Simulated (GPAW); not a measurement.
# Te2Pd (1T monolayer): G0W0 on several meshes in GPAW

Aim: the GW shift of Te2Pd (1T monolayer) against the k mesh.

Calculated with GPAW 26.7.0; PBE and many-body steps on it, plane waves.

## 1. Set-up

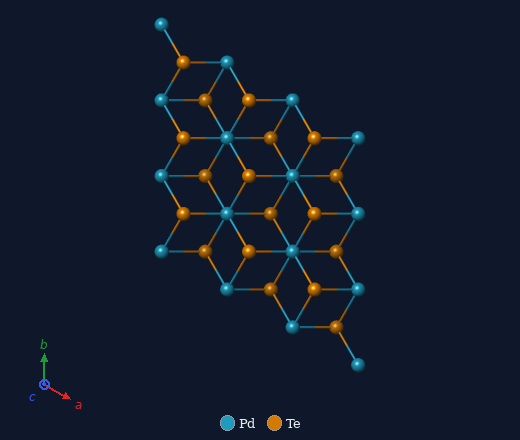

The cell as given, from above (palladium blue, tellurium orange). 3×3×1 cells are drawn. Some periodic images of atoms are drawn too.

The cell holds 3 atoms: 1 Pd and 2 Te. Its edges and angles: a = 4.029 Å, b = 4.029 Å, c = 14.400 Å, α = 90.0°, β = 90.0°, γ = 120.0°. Vacuum lies along c.

Structure file:

```xyz
3
Lattice="4.0291 0.0000 0.0000 -2.0145 3.4893 0.0000 0.0000 0.0000 14.4000" Properties=species:S:1:pos:R:3
Pd    0.0000    0.0000    7.2000
Te    0.0000    2.3262    8.5708
Te    2.0145    1.1631    5.8292
```

The structure was relaxed with PBE. The runs that relaxed it are not among those shown. Spin-orbit coupling is left out unless a step names it.

## 2. Empty states on the mesh, 6×6×1 mesh, 338 bands

This step: GPAW 26.7.0; DFT, PBE, plane waves, PAW.

The sums over transitions need many empty states on a uniform mesh; this step solves for them.

run.py reads:

```python
import json
import numpy as np
from gpaw.mpi import world
from gpaw import GPAW

calc = GPAW('gs.gpw').fixed_density(kpts={'size': (6, 6, 1), 'gamma': True},
    parallel={'domain': 1, 'band': 1},
    txt='nscf.txt')
calc.diagonalize_full_hamiltonian(nbands=338)
calc.write('full.gpw', mode='all')
res = {}
kpts = calc.get_ibz_k_points()
res['kpts'] = kpts
res['eigenvalues'] = [calc.get_eigenvalues(kpt=k) for k in range(len(kpts))]
res['n_electrons'] = calc.get_number_of_electrons()

if world.rank == 0:
    with open('result.json', 'w') as f:
        json.dump(res, f, default=lambda x: x.tolist())
```

Launch:

```sh
$ mpirun -n 7 gpaw python run.py
```

Numbers of over 12 decimals in the logs are rounded to 6 here.

The log of the run:

```text
Diagonalizing LCAO Hamiltonian
Converting LCAO to pw mode
convergence criteria:
- Maximum integral of absolute [eigenst]ate change: 4e-08 eV^2 / valence electron
maximum number of iterations: 100

SCF iterations
|iter     |     time |      energy | eigst |  dens |
|iter:   1|  |             | +0.73 |       |
|iter:   2|  |             | -0.33 |       |
|iter:   3|  |             | -0.69 |       |
[...]
|iter:  13|  |             | -6.90 |       |
|iter:  14|  |             | -7.27 |       |
|iter:  15|  |             | -7.50c|       |
SCF steps: 15
  __  _  _
 | _ |_)|_||  |
 |__||  | ||/\| - 26.7.0

Input parameters:
  mode=PW(ecut=450.000000),
  convergence={'density': 1e-06, 'bands': -3},
  gpts=array([20, 20, 72]),
  kpts=MonkhorstPack(size=(6, 6, 1), gamma=True),
  maxiter=100,
  nbands=21,
  occupations=Occupations(name='fermi-dirac', width=0.001, fixmagmom=False),
  parallel={'domain': 1, 'band': 1},
  xc=XC(name='PBE')
Matrix size: 4303x4303
# Writing to full.gpw (mode='all')
  [... matrices ...]

timing:  # [seconds]
  Total: 92.075  # ━━━━━━━━━━━━━━━━━━━━━━━━━━━━━━━━━━━━━━━━━━━━━━━━━━━━━━━━━━
```

Run time: 96 s. Hardware: 7 MPI ranks of Arm Neoverse V2, shared host; peak memory 9.6 GiB; 11 min of CPU time.

Numbers from this step:

| Item | Value |
| --- | --- |
| gap | 0.4984 eV |
| k of the valence top | 0, 0, 0 |
| k of the conduction bottom | 0.1667, 0, 0 |
| least direct gap | 0.7740 eV |
| k points computed | 7 |
| lowest point of the top converged band, above the valence top | 76.4456 eV |

On this mesh the gap is 0.498 eV.

## 3. 6×6×1

G0W0 replaces the xc potential by the self-energy, built once from these orbitals. Only a window of levels is corrected, while the sums run over the empty bands that the input names.

This step: G0W0 on PBE, plane waves, PAW.

run.py reads:

```python
import json
import numpy as np
from gpaw.mpi import world
from gpaw.response.g0w0 import G0W0

gw = G0W0('full.gpw',
    filename='gw',
    kpts=[0, 1],
    bands=(12, 16),
    ecut=24,
    nbands=54,
    truncation='2D',
    integrate_gamma='sphere',
    q0_correction=True,
    frequencies={'type': 'nonlinear', 'domega0': 0.15, 'omega2': 15.0},
    eta=0.1,
    nblocksmax=True)
gw.calculate()
res = {mode: {k: v for k, v in r.items() if k != 'sigma_eskwn'}
       for mode, r in gw.all_results.items()}

if world.rank == 0:
    with open('result.json', 'w') as f:
        json.dump(res, f, default=lambda x: x.tolist())
```

Launch:

```sh
$ mpirun -n 8 gpaw python run.py
```

The log of the run:

```text
Using integrator: PointIntegrator
NonLinearFrequencyDescriptor(from 0.000 to 72.497 eV, 162 points)
Nonperiodic BCs:  [False False  True]
Using integrator: PointIntegrator
NonLinearFrequencyDescriptor(from 0.000 to 72.497 eV, 162 points)
Nonperiodic BCs:  [False False  True]
Applying analytical 2D correction to W:
    Evaluating Gamma point contribution to W on a 23x23x1 grid
  ___  _ _ _
 |   || | | |
 | | || | | |
 |__ ||_____|
 |___|

BZ k-points: Symmetries present (total): 12

  [... matrices ...]
36 k-points: 6 x 6 x 1 Monkhorst-Pack grid + [1/12,1/12,0.000000]
7 k-points in the irreducible part of the Brillouin zone
       k-points in crystal coordinates                weights
   0:     0.00000000    0.00000000    0.00000000          1/36
   1:     0.16666667    0.00000000    0.00000000          6/36
   2:     0.33333333   -0.16666667    0.00000000          6/36
   3:     0.33333333    0.00000000    0.00000000          6/36
   4:     0.33333333    0.33333333    0.00000000          2/36
   5:     0.50000000    0.33333333    0.00000000         12/36
   6:     0.50000000    0.50000000    0.00000000          3/36

Distributing spins, k-points and bands (1 x 2 x 4) over 1 process
Number of blocks: 8

Quasi particle states:
k-points (IBZ indices): [0, 1]
Band range: (12, 16)
  [... matrices ...]
Computational parameters:
Plane wave cut-off: 24 eV
Number of bands: 54
Coulomb cutoff: 2D
Broadening: 0.1 eV

fxc modes: GW
Kernel: RPA
Using full-frequency real axis integration
Summing all q:

Calculating screened Coulomb potential
2D Coulomb truncation
NonLinearFrequencyDescriptor(from 0.000 to 72.497 eV, 162 points)
Removing empty qpoint cache files...

Calculating chi0 body with:
    Ground state adapter containing:
    Number of spins: 1
    Number of kpoints: 36
    Number of irreducible kpoints: 7
    Number of completely occupied states: 14
    Number of partially occupied states: 14
    Occupied states memory: 6.15234375 M / cpu

    Linear response parametrization:
    q_c: [1.3877787807814457e-17, 1.3877787807814457e-17, 0.0]
    Number of frequency points: 162
    Planewave cutoff: 24.0
    Number of bands: 54
    Number of planewaves: 65
    Broadening (eta): 0.1
    comm.size: 8
    kncomm.size: 1
    blockcomm.size: 8

    Memory estimate of potentially large arrays:
        chi0_wGG: 1.305485 M / cpu
Integrating chi0 body.

Symmetries of q_c:
    Direct symmetries (Uq -> q): 12
    Indirect symmetries (TUq -> q): 0
In total 12 allowed symmetries.

  [... matrices ...]
7 groups of equivalent kpoints. 80.555556% reduction.

Integral kind: spectral function
Integrating chi0 head and wings.

Symmetries of q_c:
    Direct symmetries (Uq -> q): 12
    Indirect symmetries (TUq -> q): 0
In total 12 allowed symmetries.

  [... matrices ...]
7 groups of equivalent kpoints. 80.555556% reduction.

Integral kind: spectral function wings

Calculating chi0 body with:
    Ground state adapter containing:
    Number of spins: 1
    Number of kpoints: 36
    Number of irreducible kpoints: 7
    Number of completely occupied states: 14
    Number of partially occupied states: 14
[... the further q-points ...]

Results:
f:      Occupation numbers
eps:     KS-eigenvalues [eV]
vxc:     KS vxc [eV]
exx:     Exact exchange [eV]
sigma:   Self-energies [eV]
dsigma:  Self-energy derivatives
Z:       Renormalization factors
qp:      QP-energies [eV]

k-point 0 (0): (0.000, 0.000, 0.000)                GW
band       f     eps     vxc     exx   sigma  dsigma       Z      qp
                                                                   GW
  12   1.000  -0.137 -14.880 -15.581   1.359  -0.470   0.680   0.311
  13   1.000  -0.137 -14.880 -15.581   1.359  -0.470   0.680   0.311
  14   0.000   1.538 -19.634 -16.695  -1.466  -0.546   0.647   2.492
  15   0.000   1.538 -19.634 -16.695  -1.465  -0.546   0.647   2.492

k-point 1 (1): (0.167, 0.000, 0.000)                GW
band       f     eps     vxc     exx   sigma  dsigma       Z      qp
                                                                   GW
  12   1.000  -0.553 -16.029 -17.320   1.842  -0.477   0.677  -0.180
  13   1.000  -0.412 -13.158 -14.054   1.303  -0.507   0.663  -0.142
  14   0.000   0.362 -18.118 -15.817  -1.070  -0.488   0.672   1.189
  15   0.000   1.387 -18.516 -15.387  -1.659  -0.529   0.654   2.349
```

Elapsed: 19 s, on 8 MPI ranks; peak memory 2.9 GiB; 2.3 min of CPU time.

Numbers from this step:

```yaml
g0w0_gap_on_the_points_computed: 0.8782 eV
least_direct_g0w0_gap_on_the_computed_points: 1.331 eV
z_at_the_valence_top: 0.6805
z_at_the_conduction_bottom: 0.6722
starting_gap_on_the_mesh: 0.4984 eV
k_of_the_valence_top: 0, 0, 0
k_of_the_conduction_bottom: 0.1667, 0, 0
```

The gap on the mesh goes from 0.50 eV to 0.88 eV, a correction of +0.38 eV.

## 4. Empty states on the mesh, 9×9×1 mesh, 64 bands

This step: DFT, PBE, plane waves, PAW.

run.py reads:

```python
import json
import numpy as np
from gpaw.mpi import world
from gpaw import GPAW

calc = GPAW('gs.gpw').fixed_density(kpts={'size': (9, 9, 1), 'gamma': True},
    nbands=74,
    convergence={'bands': 64},
    txt='nscf.txt')
calc.write('full.gpw', mode='all')
res = {}
kpts = calc.get_ibz_k_points()
res['kpts'] = kpts
res['eigenvalues'] = [calc.get_eigenvalues(kpt=k) for k in range(len(kpts))]
res['n_electrons'] = calc.get_number_of_electrons()

if world.rank == 0:
    with open('result.json', 'w') as f:
        json.dump(res, f, default=lambda x: x.tolist())
```

Launch:

```sh
$ mpirun -n 8 gpaw python run.py
```

The log of the run:

```text
Diagonalizing LCAO Hamiltonian
Converting LCAO to pw mode
convergence criteria:
- Maximum integral of absolute [eigenst]ate change: 4e-08 eV^2 / valence electron
maximum number of iterations: 100

SCF iterations
|iter     |     time |      energy | eigst |  dens |
|iter:   1|  |             | +3.62 |       |
|iter:   2|  |             | +2.26 |       |
|iter:   3|  |             | +1.21 |       |
[...]
|iter:  31|  |             | -7.30 |       |
|iter:  32|  |             | -7.38 |       |
|iter:  33|  |             | -7.45c|       |
SCF steps: 33
  __  _  _
 | _ |_)|_||  |
 |__||  | ||/\| - 26.7.0

Input parameters:
  mode=PW(ecut=450.000000),
  convergence={'bands': 64},
  gpts=array([20, 20, 72]),
  kpts=MonkhorstPack(size=(9, 9, 1), gamma=True),
  maxiter=100,
  nbands=74,
  occupations=Occupations(name='fermi-dirac', width=0.001, fixmagmom=False),
  parallel={},
  xc=XC(name='PBE')
# Writing to full.gpw (mode='all')
  [... matrices ...]

timing:  # [seconds]
  Total: 0.080  # ━━━━━━━━━━━━━━━━━━━━━━━━━━━━━━━━━━━━━━━━━━━━━━━━━━━━━━━━━━━
```

The job ended after 26 s (8 MPI ranks; peak memory 1.5 GiB; 3.2 min of CPU time).

Numbers from this step:

```yaml
gap: 0.2601 eV
k_of_the_valence_top: 0, 0, 0
k_of_the_conduction_bottom: 0.2222, 0, 0
least_direct_gap: 0.5812 eV
k_points_computed: 12
lowest_point_of_the_top_converged_band_above_the_valence_top: 21.46 eV
```

On this mesh the gap is 0.260 eV.

## 5. 9×9×1

This step: G0W0 on PBE, plane waves, PAW.

run.py reads:

```python
import json
import numpy as np
from gpaw.mpi import world
from gpaw.response.g0w0 import G0W0

gw = G0W0('full.gpw',
    filename='gw',
    kpts=[0, 3],
    bands=(12, 16),
    ecut=24,
    nbands=54,
    truncation='2D',
    integrate_gamma='sphere',
    q0_correction=True,
    frequencies={'type': 'nonlinear', 'domega0': 0.15, 'omega2': 15.0},
    eta=0.1,
    nblocksmax=True)
gw.calculate()
res = {mode: {k: v for k, v in r.items() if k != 'sigma_eskwn'}
       for mode, r in gw.all_results.items()}

if world.rank == 0:
    with open('result.json', 'w') as f:
        json.dump(res, f, default=lambda x: x.tolist())
```

Launch:

```sh
$ mpirun -n 8 gpaw python run.py
```

The log of the run:

```text
Using integrator: PointIntegrator
NonLinearFrequencyDescriptor(from 0.000 to 72.497 eV, 162 points)
Nonperiodic BCs:  [False False  True]
Using integrator: PointIntegrator
NonLinearFrequencyDescriptor(from 0.000 to 72.497 eV, 162 points)
Nonperiodic BCs:  [False False  True]
Applying analytical 2D correction to W:
    Evaluating Gamma point contribution to W on a 15x15x1 grid
  ___  _ _ _
 |   || | | |
 | | || | | |
 |__ ||_____|
 |___|

BZ k-points: Symmetries present (total): 12

  [... matrices ...]
81 k-points: 9 x 9 x 1 Monkhorst-Pack grid
12 k-points in the irreducible part of the Brillouin zone
       k-points in crystal coordinates                weights
   0:     0.00000000    0.00000000    0.00000000          1/81
   1:     0.11111111    0.00000000    0.00000000          6/81
   2:     0.22222222   -0.11111111    0.00000000          6/81
[...]
9:     0.44444444    0.00000000    0.00000000          6/81
          ...
  11:     0.44444444    0.44444444    0.00000000          6/81

Distributing spins, k-points and bands (1 x 2 x 4) over 1 process
Number of blocks: 8

Quasi particle states:
k-points (IBZ indices): [0, 3]
Band range: (12, 16)
  [... matrices ...]
Computational parameters:
Plane wave cut-off: 24 eV
Number of bands: 54
Coulomb cutoff: 2D
Broadening: 0.1 eV

fxc modes: GW
Kernel: RPA
Using full-frequency real axis integration
Summing all q:

Calculating screened Coulomb potential
2D Coulomb truncation
NonLinearFrequencyDescriptor(from 0.000 to 72.497 eV, 162 points)
Removing empty qpoint cache files...

Calculating chi0 body with:
    Ground state adapter containing:
    Number of spins: 1
    Number of kpoints: 81
    Number of irreducible kpoints: 12
    Number of completely occupied states: 14
[...]
q_c: [0.0, 0.0, 0.0]
    Number of frequency points: 162
    Planewave cutoff: 24.0
    Number of bands: 54
    Number of planewaves: 65
    Broadening (eta): 0.1
    comm.size: 8
    kncomm.size: 1
    blockcomm.size: 8

    Memory estimate of potentially large arrays:
        chi0_wGG: 1.305485 M / cpu
Integrating chi0 body.

Symmetries of q_c:
    Direct symmetries (Uq -> q): 12
    Indirect symmetries (TUq -> q): 0
In total 12 allowed symmetries.

  [... matrices ...]
12 groups of equivalent kpoints. 85.185185% reduction.

Integral kind: spectral function
Integrating chi0 head and wings.

Symmetries of q_c:
    Direct symmetries (Uq -> q): 12
    Indirect symmetries (TUq -> q): 0
In total 12 allowed symmetries.

  [... matrices ...]
12 groups of equivalent kpoints. 85.185185% reduction.

Integral kind: spectral function wings

Calculating chi0 body with:
    Ground state adapter containing:
    Number of spins: 1
    Number of kpoints: 81
    Number of irreducible kpoints: 12
    Number of completely occupied states: 14
    Number of partially occupied states: 14
    Occupied states memory: 6.15234375 M / cpu

[... the further q-points ...]

Results:
f:      Occupation numbers
eps:     KS-eigenvalues [eV]
vxc:     KS vxc [eV]
exx:     Exact exchange [eV]
sigma:   Self-energies [eV]
dsigma:  Self-energy derivatives
Z:       Renormalization factors
qp:      QP-energies [eV]

k-point 0 (0): (0.000, 0.000, 0.000)                GW
band       f     eps     vxc     exx   sigma  dsigma       Z      qp
                                                                   GW
  12   1.000  -0.137 -14.880 -15.568   1.357  -0.485   0.673   0.314
  13   1.000  -0.137 -14.880 -15.568   1.357  -0.485   0.673   0.314
  14   0.000   1.538 -19.634 -16.789  -1.412  -0.605   0.623   2.432
[...]
k-point 1 (3): (0.222, 0.000, 0.000)                GW
band       f     eps     vxc     exx   sigma  dsigma       Z      qp
                                                                   GW
[...]
14   0.000   0.123 -17.450 -15.315  -1.017  -0.506   0.664   0.866
  15   0.000   1.355 -18.296 -15.144  -1.722  -0.565   0.639   2.269
```

Run time: 40 s. Hardware: 8 MPI ranks; peak memory 3.2 GiB; 5 min of CPU time.

This step gave:

* G0W0 gap on the points computed: 0.5515 eV
* least direct G0W0 gap on the computed points: 0.9983 eV
* Z at the valence top: 0.6734
* Z at the conduction bottom: 0.6638
* starting gap on the mesh: 0.2601 eV
* k of the valence top: 0, 0, 0
* k of the conduction bottom: 0.2222, 0, 0

Against G0W0 in GPAW (6×6×1 mesh, 54 bands, screening to 24 eV, full frequency, Hilbert transform), the gap moves by −0.327 eV.

## 6. The runs together

Times are wall times on 8 MPI ranks of Arm Neoverse V2, shared host, good to a factor of about two.

| run | mesh | bands | screening cutoff (eV) | DFT gap (eV) | gap on the mesh (eV) | direct (eV) | time |
| --- | --- | --- | --- | --- | --- | --- | --- |
| 6×6×1 | 6×6×1 | 54 | 24 | 0.498 | 0.878 | 1.331 | 19 s |
| 9×9×1 | 9×9×1 | 54 | 24 | 0.260 | 0.551 | 0.998 | 40 s |

## 7. Results

```
6×6×1        : 0.878 eV
9×9×1        : 0.551 eV
known limits : not at the basis limit; model gap, bands may invert with spin-orbit coupling; no spin polarisation; d states lean on the start; no spin-orbit coupling
```

9×9×1: −0.327 eV against 6×6×1, −0.238 eV of it in the start. Bands and cutoff are finite, so the gap is not at the basis limit. The miss can reach some tenths of an eV and take either sign; the mesh is an error of its own. These stock PAW sets were not made for GW; the filled d or f shell of Te lies in the frozen core, which bears on start and correction. In the G0W0 runs levels were corrected at 2 k points alone, so a gap called «on the mesh» is the least over those, and an edge elsewhere would be missed. A denser mesh or path gives a starting gap of 0.26 eV: the GW mesh misses a band edge, so its gaps are not the fundamental one. Mesh or cutoff lie under what a gap needs, so these runs test behaviour and cost; their gaps are not to be quoted. With atoms this heavy and so narrow a gap, spin-orbit coupling can invert the bands. These scalar-relativistic gaps are then model values, not to be set against experiment, and a spin-orbit change taken from DFT can't simply be added. The runs have no spin polarisation. For a closed low-spin shell that is the natural state; where a d or f shell is open it is a constraint, and the gap is then not the crystal's own. With d states at the gap, one-shot GW leans hard on its start.

[Paths, hosts, dates, memory and timing lines, banners, echoed tables and standing remarks are left out of the program output.]

[Logs are printed without paths, hosts, clocks, repeated set-up lines and the standing remarks that a program may print on its own settings, such as how far it seeks lower states.]

[Runs of the session that timed out or met a known fault of the program may be left out.]

[Hosts, paths, dates, database ids (printed as entryN), source tags and the programs' standing remarks are cut or masked in the printed files.]
